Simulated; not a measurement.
**Run report: MgO₂, geometry relaxation (part 1 of 2)**

System: MgO₂ (6 atoms in the cell).
Method: DFT PBE, scalar-relativistic, plane waves, PAW, no spin polarisation.

The structure was built on a prototype by a generator; it need not be a known phase. Figures and captions count atoms from 1; the log counts them from 0 in places.

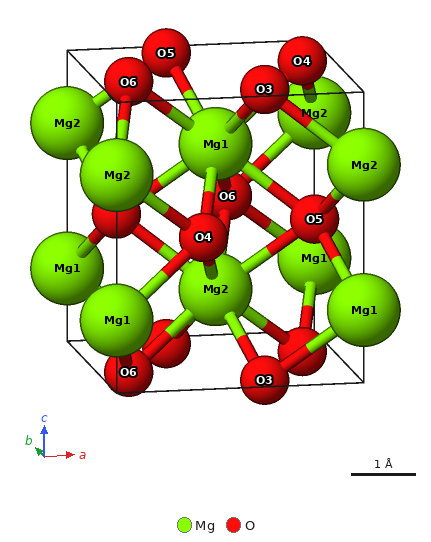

Fig. 1: The input geometry (ball-and-stick view of the cell 2 times as large as that of the calculation, set on its symmetry axes, seen slightly off an axis; atoms are numbered from 1 in the order of the input). Near neighbours in the crystal (not all of them lie inside the picture): Mg has 8 O at 1.97 Å; O has 4 Mg at 1.97 Å and 1 O at 1.40 Å.

Input
```yaml
crystal:
  lattice:
    - [-1.9980309137, 1.9980309137, 2.3572927875]
    - [1.9980309137, -1.9980309137, 2.3572927875]
    - [1.9980309137, 1.9980309137, -2.3572927875]
  atoms:
    - { symbol: Mg, position: [0.25, 0.25, 0.0] }
    - { symbol: Mg, position: [0.75, 0.75, 0.0] }
    - { symbol: O, position: [0.1238935421, 0.6238935421, 0.7477870841] }
    - { symbol: O, position: [0.6238935421, 0.8761064579, 0.5] }
    - { symbol: O, position: [0.8761064579, 0.3761064579, 0.2522129159] }
    - { symbol: O, position: [0.3761064579, 0.1238935421, 0.5] }
basis:
  ecutwfc: 420
kpoints:
  mp_grid: { grid: [8, 8, 8] }
hamiltonian:
  xc: pbe
scf:
  occupations: { method: fixed }
output:
  forces: true
  stress: true
  eigenvalues: true
  write_density: true
  write_potential: true
  elf: true
  volumetric_format: npy
relax:
  adjacent_minimum: "off"
  f_tol: 0.002
  max_steps: 60
  cell: { stress_tol: 0.052, p_target: 104.0 }
```

Hardware: 2 threads of Arm Neoverse V2, 24 GiB of memory available, shared host.

Run as:
```bash
dft run input.yaml --threads 2 --pin off --max-ram 5120MiB --backend cpu --events-out ev --progress --plain --runs-dir out
```

Output
```
Engine: dft, aarch64-unknown-linux-gnu
Pseudopotentials: kind: paw
Pseudopotential: Mg, paw, valence charge 10, recommended cutoff 420 eV (normal), Mg.paw
Pseudopotential: O, paw, valence charge 6, recommended cutoff 420 eV (normal), O.paw
Functional definition: PBE
  parameter kappa = 0.804
  parameter beta = 0.06672455060314922
  exchange = pbe_x(kappa = kappa, mu = beta*pi^2/3)
  correlation = pbe_c(beta = beta)
Crystal: 6 atoms, lattice volume = 37.642 Å³
Basis set: ecut = 420 eV, 739 PW (Γ), exchange–correlation on 50×50×50 points (8 copies of the dense FFT grid, shifted against one another)
Bands: 28, of which v1, the nominal top of the filled ones, is band 22 counted from 1 (21 counted from 0)
Symmetry: 16 space group operations
Space group: I4/mcm (ITA 140), of the structure as read, at distance tolerance 3.4e-5 Å
k-points: 59 of 512
Non-local potential: Mg, projectors of the file, l = 0: 3, l = 1: 2, l = 2: 1
Non-local potential: O, projectors of the file, l = 0: 2, l = 1: 2, l = 2: 1
PAW form: soft (Blöchl's): semilocal exchange-correlation on the pseudo side does not see the compensation charge
PAW one-centre angular grid: Mg, 110 points (default); XC on 64 Gauss nodes
PAW one-centre angular grid: O, 110 points (default); XC on 64 Gauss nodes
Initial density: superposition of atomic densities (neutral atoms: chi_scale 0, normalization atom), corrected by the library's trained network
Initial wavefunctions: pseudopotential atomic-orbital guess
Functional: x = pbe(κ = 0.804, μ = 0.2195149727645171), c = pbe(β = 0.06672455060314922)
SCF iter   1: F=—  HF=-6112.390048 eV  |F-HF|=—  |Δ(HF+E_count)|=         —  Δρ=1.04e-2  dr2=2.31e-2  ethr=1.77e-3  ⟨swp⟩=4.8  Hψ=6408  notcnv=0  defer=235
preconditioner: auto → none  [insulator: Δε(μ)=3.880 eV  Ē_g=19.389 eV  n_scr=14 (ndim 8)  ℏωp=32.0 eV  f_vac=0.000  ε∞_Penn≈3.7]
SCF iter   2: F=—  HF=-6112.386165 eV  |F-HF|=—  |Δ(HF+E_count)|=   3.88e-3  Δρ=3.38e-3  dr2=1.80e-3  ethr=5.26e-5  ⟨swp⟩=2.6  Hψ=3161  notcnv=0  defer=236
SCF iter   3: F=—  HF=-6112.386764 eV  |F-HF|=—  |Δ(HF+E_count)|=   5.98e-4  Δρ=1.53e-3  dr2=3.50e-4  ethr=4.09e-6  ⟨swp⟩=2.1  Hψ=2231  notcnv=0  defer=236
SCF iter   4: F=—  HF=-6112.387027 eV  |F-HF|=—  |Δ(HF+E_count)|=   2.63e-4  Δρ=1.28e-4  dr2=1.93e-6  ethr=7.96e-7  ⟨swp⟩=2.1  Hψ=2346  notcnv=0  defer=236
SCF iter   5: F=—  HF=-6112.387052 eV  |F-HF|=—  |Δ(HF+E_count)|=   2.54e-5  Δρ=3.30e-5  dr2=1.03e-7  ethr=4.38e-9  ⟨swp⟩=2.0  Hψ=2590  notcnv=0  defer=100
SCF iter   6: F=-6112.387052 eV  HF=-6112.387052 eV  |F-HF|=3.93e-10  |Δ(HF+E_count)|=   1.48e-7  Δρ=1.61e-6  dr2=3.12e-10  ethr=2.27e-10  ⟨swp⟩=12.7  Hψ=11854  notcnv=0
SCF 1 converged in 6 iterations: F = -6112.387052 eV  dr2 = 3.12e-10
  greatest PAW one-centre occupation: 1.000 electrons in one spin orbital (limit 2), on the Mg atom at site 1 (counted from 0), in its partial waves of l = 1
relax step   1: F+E_penalty+E_count = -6112.38705247 eV  Δ(F+E_penalty+E_count) = +0.000e0 eV  max|allowed force component| = 4.297e-2 eV/Å  Δτ_max = 0.0000 Å  P = +103.950 GPa  Ω = 37.642 Å³  (6 SCF iters, dr2 threshold 1.00e-7 eV, accepted)
Crystal: 6 atoms, lattice volume = 37.639 Å³
Initial density: handed on by an earlier stage of this run
Initial wavefunctions: those handed on with the density
iter 1 solved again at ethr=1.54e-8 eV; its pass at ethr=3.10e-3 eV (dr2=6.78e-6 eV) is discarded
SCF iter   1: F=—  HF=-6112.384827 eV  |F-HF|=—  |Δ(HF+E_count)|=         —  Δρ=3.28e-4  dr2=7.03e-6  ethr=1.54e-8  ⟨swp⟩=2.1  Hψ=6902  notcnv=0  defer=94
preconditioner: auto → none  [insulator: Δε(μ)=3.890 eV  Ē_g=19.418 eV  n_scr=14 (ndim 8)  ℏωp=32.0 eV  f_vac=0.000  ε∞_Penn≈3.7]
SCF iter   2: F=—  HF=-6112.384848 eV  |F-HF|=—  |Δ(HF+E_count)|=   2.11e-5  Δρ=1.37e-4  dr2=9.86e-7  ethr=1.54e-8  ⟨swp⟩=2.0  Hψ=2143  notcnv=0  defer=94
SCF iter   3: F=—  HF=-6112.384848 eV  |F-HF|=—  |Δ(HF+E_count)|=   2.77e-7  Δρ=4.62e-5  dr2=1.17e-7  ethr=2.24e-9  ⟨swp⟩=2.3  Hψ=2074  notcnv=0  defer=94
SCF iter   4: F=-6112.384848 eV  HF=-6112.384848 eV  |F-HF|=9.35e-10  |Δ(HF+E_count)|=   3.95e-8  Δρ=4.38e-6  dr2=1.18e-9  ethr=2.62e-10  ⟨swp⟩=10.9  Hψ=11122  notcnv=0
SCF 2 converged in 4 iterations: F = -6112.384848 eV  dr2 = 1.18e-9
relax step   2: F+E_penalty+E_count = -6112.38484842 eV  Δ(F+E_penalty+E_count) = +2.204e-3 eV  max|allowed force component| = 2.434e-2 eV/Å  Δτ_max = 0.0004 Å  P = +103.994 GPa  Ω = 37.639 Å³  energy of the carried Pulay correction = +2.809e-5 eV  (4 SCF iters, dr2 threshold 1.15e-7 eV, accepted)
iter 1 solved again at ethr=2.71e-8 eV; its pass at ethr=3.10e-3 eV (dr2=1.19e-5 eV) is discarded
SCF iter   1: F=—  HF=-6112.385075 eV  |F-HF|=—  |Δ(HF+E_count)|=         —  Δρ=4.07e-4  dr2=1.20e-5  ethr=2.71e-8  ⟨swp⟩=1.0  Hψ=5655  notcnv=0  defer=93
preconditioner: auto → none  [insulator: Δε(μ)=3.875 eV  Ē_g=19.412 eV  n_scr=14 (ndim 8)  ℏωp=32.0 eV  f_vac=0.000  ε∞_Penn≈3.7]
SCF iter   2: F=—  HF=-6112.385095 eV  |F-HF|=—  |Δ(HF+E_count)|=   2.06e-5  Δρ=1.67e-4  dr2=1.51e-6  ethr=2.71e-8  ⟨swp⟩=2.0  Hψ=2181  notcnv=0  defer=93
SCF iter   3: F=—  HF=-6112.385096 eV  |F-HF|=—  |Δ(HF+E_count)|=   3.74e-7  Δρ=6.56e-5  dr2=2.07e-7  ethr=3.42e-9  ⟨swp⟩=2.4  Hψ=2080  notcnv=0  defer=93
SCF iter   4: F=-6112.385096 eV  HF=-6112.385096 eV  |F-HF|=9.51e-10  |Δ(HF+E_count)|=   9.90e-8  Δρ=4.30e-6  dr2=1.07e-9  ethr=8.41e-11  ⟨swp⟩=10.9  Hψ=10976  notcnv=0
SCF 3 converged in 4 iterations: F = -6112.385096 eV  dr2 = 1.07e-9
relax step   3: F+E_penalty+E_count = -6112.38509561 eV  Δ(F+E_penalty+E_count) = -2.472e-4 eV  max|allowed force component| = 1.560e-3 eV/Å  Δτ_max = 0.0006 Å  P = +103.960 GPa  Ω = 37.639 Å³  energy of the carried Pulay correction = +2.551e-5 eV  (4 SCF iters, dr2 threshold 3.70e-8 eV, accepted)
Crystal: 6 atoms, lattice volume = 37.636 Å³
iter 1 solved again at ethr=6.01e-10 eV; its pass at ethr=3.10e-3 eV (dr2=2.64e-7 eV) is discarded
SCF iter   1: F=—  HF=-6112.383005 eV  |F-HF|=—  |Δ(HF+E_count)|=         —  Δρ=3.43e-5  dr2=2.33e-7  ethr=6.01e-10  ⟨swp⟩=2.0  Hψ=6905  notcnv=0
preconditioner: auto → none  [insulator: Δε(μ)=3.877 eV  Ē_g=19.414 eV  n_scr=14 (ndim 8)  ℏωp=32.0 eV  f_vac=0.000  ε∞_Penn≈3.7]
SCF iter   2: F=—  HF=-6112.383026 eV  |F-HF|=—  |Δ(HF+E_count)|=   2.17e-5  Δρ=8.83e-6  dr2=1.39e-8  ethr=5.29e-10  ⟨swp⟩=2.0  Hψ=2354  notcnv=0
SCF iter   3: F=-6112.383026 eV  HF=-6112.383026 eV  |F-HF|=1.76e-10  |Δ(HF+E_count)|=   1.59e-9  Δρ=3.60e-6  dr2=1.39e-9  ethr=1.99e-11  ⟨swp⟩=9.0  Hψ=10159  notcnv=0
SCF 4 converged in 3 iterations: F = -6112.383026 eV  dr2 = 1.39e-9
relax step   4: F+E_penalty+E_count = -6112.38302644 eV  Δ(F+E_penalty+E_count) = +2.069e-3 eV  max|allowed force component| = 2.367e-4 eV/Å  Δτ_max = 0.0000 Å  P = +104.014 GPa  Ω = 37.636 Å³  energy of the carried Pulay correction = +5.083e-5 eV  (3 SCF iters, dr2 threshold 8.78e-9 eV, accepted)
Initial wavefunctions: pseudopotential atomic-orbital guess (no wavefunctions were taken with the density)
iter 1 solved again at ethr=4.29e-8 eV; its pass at ethr=3.10e-3 eV (dr2=1.89e-5 eV) is discarded
SCF iter   1: F=—  HF=-6112.383013 eV  |F-HF|=—  |Δ(HF+E_count)|=         —  Δρ=6.90e-6  dr2=2.81e-9  ethr=4.29e-8  ⟨swp⟩=3.2  Hψ=10808  notcnv=0  defer=236
eigensolver tolerance schedule: the retry pair's looser diagonalisation over-reported the residual by 6707.43 of it (diagonalisation noise at 0.10 of the residual, at the tolerance the schedule requests for it); recorded, not acted on — ethr = c·dr2/N_el stays at c = 1.0e-1
preconditioner: auto → none  [insulator: Δε(μ)=3.876 eV  Ē_g=19.414 eV  n_scr=14 (ndim 8)  ℏωp=32.0 eV  f_vac=0.000  ε∞_Penn≈3.7]
SCF iter   2: F=—  HF=-6112.383035 eV  |F-HF|=—  |Δ(HF+E_count)|=   2.21e-5  Δρ=3.37e-6  dr2=6.47e-10  ethr=6.39e-12  ⟨swp⟩=3.1  Hψ=3823  notcnv=0  defer=232
SCF iter   3: F=-6112.383035 eV  HF=-6112.383035 eV  |F-HF|=6.37e-12  |Δ(HF+E_count)|=   1.35e-9  Δρ=4.01e-7  dr2=2.08e-11  ethr=1.00e-12  ⟨swp⟩=9.7  Hψ=10612  notcnv=0
SCF 5 converged in 3 iterations: F = -6112.383035 eV  dr2 = 2.08e-11
relax step   5: F+E_penalty+E_count = -6112.38303461 eV  Δ(F+E_penalty+E_count) = -8.169e-6 eV  max|allowed force component| = 2.540e-4 eV/Å  Δτ_max = 0.0000 Å  P = +104.014 GPa  Ω = 37.636 Å³  stress off target by 2.86e-1 GPa  SCF on the basis re-selected at this cell (its energy is not comparable with the rows above)  (3 SCF iters)
basis re-selected at this cell: Δ(F+E_penalty+E_count) = -8.169e-6 eV, ΔP = +0.000 GPa vs the last step (what re-selecting the basis moved, of the pressure what is left beyond the Pulay correction that the steps carried, after the strain that the cell walked since its last selection, with what the two solves' SCF thresholds leave and, on support functions, any second-order correction that the steps lacked; it is no measure of the basis error at this ecutwfc). This SCF's stress stands 2.86e-1 GPa from its target on what of the cell is left free (relax.cell.stress_tol is 5.20e-2 GPa) and its largest allowed force component is 2.54e-4 eV/Å (relax.f_tol is 2.00e-3 eV/Å): not within both, so this SCF does not close the relaxation
iter 1 solved again at ethr=1.61e-9 eV; its pass at ethr=3.10e-3 eV (dr2=7.07e-7 eV) is discarded
SCF iter   1: F=—  HF=-6112.385215 eV  |F-HF|=—  |Δ(HF+E_count)|=         —  Δρ=1.14e-4  dr2=8.85e-7  ethr=1.61e-9  ⟨swp⟩=3.4  Hψ=7787  notcnv=0  defer=94
SCF iter   2: F=-6112.385237 eV  HF=-6112.385237 eV  |F-HF|=6.41e-8  |Δ(HF+E_count)|=   2.20e-5  Δρ=5.22e-5  dr2=1.60e-7  ethr=4.66e-10  ⟨swp⟩=9.4  Hψ=12193  notcnv=0
SCF 6 converged in 2 iterations: F = -6112.385237 eV  dr2 = 1.60e-7
relax step   6: F+E_penalty+E_count = -6112.38523660 eV  Δ(F+E_penalty+E_count) = -2.202e-3 eV  max|allowed force component| = 6.484e-5 eV/Å  Δτ_max = 0.0001 Å  P = +104.001 GPa  Ω = 37.639 Å³  energy of the carried Pulay correction = -6.631e-5 eV  (2 SCF iters, dr2 threshold 2.05e-7 eV, accepted)
iter 1 solved again at ethr=4.47e-8 eV; its pass at ethr=3.10e-3 eV (dr2=1.97e-5 eV) is discarded
SCF iter   1: F=—  HF=-6112.385176 eV  |F-HF|=—  |Δ(HF+E_count)|=         —  Δρ=5.32e-5  dr2=1.66e-7  ethr=4.47e-8  ⟨swp⟩=3.2  Hψ=10808  notcnv=0  defer=236
preconditioner: auto → none  [insulator: Δε(μ)=3.875 eV  Ē_g=19.413 eV  n_scr=14 (ndim 8)  ℏωp=32.0 eV  f_vac=0.000  ε∞_Penn≈3.7]
SCF iter   2: F=—  HF=-6112.385199 eV  |F-HF|=—  |Δ(HF+E_count)|=   2.22e-5  Δρ=2.55e-5  dr2=3.76e-8  ethr=3.78e-10  ⟨swp⟩=2.0  Hψ=2531  notcnv=0  defer=233
SCF iter   3: F=—  HF=-6112.385199 eV  |F-HF|=—  |Δ(HF+E_count)|=   2.36e-8  Δρ=1.87e-6  dr2=7.79e-10  ethr=8.54e-11  ⟨swp⟩=2.3  Hψ=2158  notcnv=0  defer=233
SCF iter   4: F=-6112.385199 eV  HF=-6112.385199 eV  |F-HF|=0.00e0  |Δ(HF+E_count)|=  1.13e-10  Δρ=6.60e-7  dr2=5.09e-11  ethr=1.00e-12  ⟨swp⟩=11.8  Hψ=10592  notcnv=0
SCF 7 converged in 4 iterations: F = -6112.385199 eV  dr2 = 5.09e-11
relax step   7: F+E_penalty+E_count = -6112.38519859 eV  Δ(F+E_penalty+E_count) = +3.801e-5 eV  max|allowed force component| = 8.115e-6 eV/Å  Δτ_max = 0.0000 Å  P = +104.003 GPa  Ω = 37.639 Å³  stress off target by 8.55e-3 GPa  SCF on the basis re-selected at this cell (its energy is not comparable with the rows above)  (4 SCF iters)
```

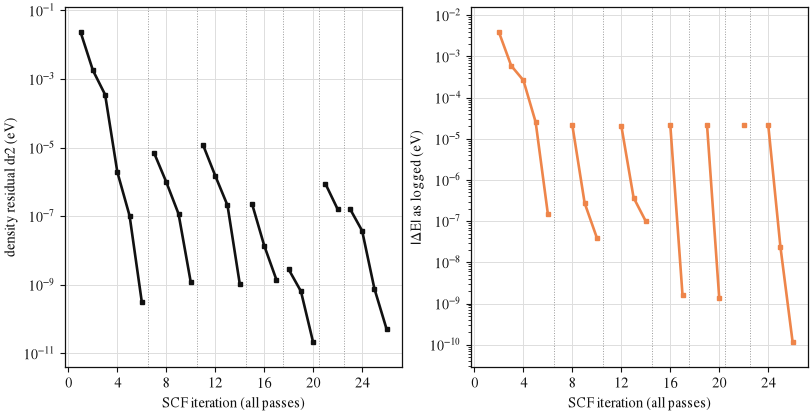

Fig. 2: Convergence of the self-consistent field: density residual dr2 and size of the energy change against the SCF iteration. The dotted lines part the SCF passes of the relaxation: geometry steps, rejected trials and re-solves on a re-selected basis. The 7 passes take 2 to 6 iterations each, 26 in all.

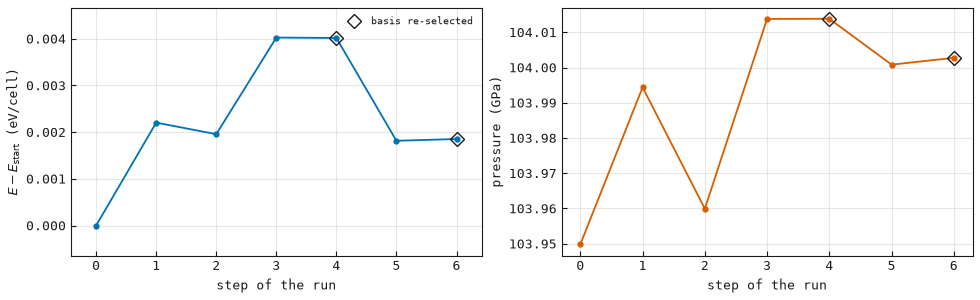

Fig. 3: Progress of the relaxation, step by step (the first geometry is step 0 here and step 1 in the log). No atom moves by more than 0.005 Å relative to the cell. The space group stays I4/mcm (No. 140). After 4 geometry steps the energy has risen by 1.8 meV per cell of the calculation. With the target pressure of 104 GPa, the enthalpy E + pV changes by −0.1 meV per cell of the calculation. Largest force component: 0.043 eV/Å at the start, under 0.0001 eV/Å at the end. The pressure goes from 103.95 to 104.00 GPa. The basis was re-selected once at an unchanged geometry, which shifts the energy a little without any move. The energy change given includes the shifts at the re-selections in mid-walk, which come without any move. A last SCF at the same geometry on a re-selected plane-wave basis shifts the energy by +0.0 meV per cell of the calculation. (Atoms are counted from 1 in the order of the input.)

Run time: the PBE cell relaxation behind this (6 atoms in its input) took 9.1 s on 2 threads of Arm Neoverse V2. The machine was shared, and the program was a development build.
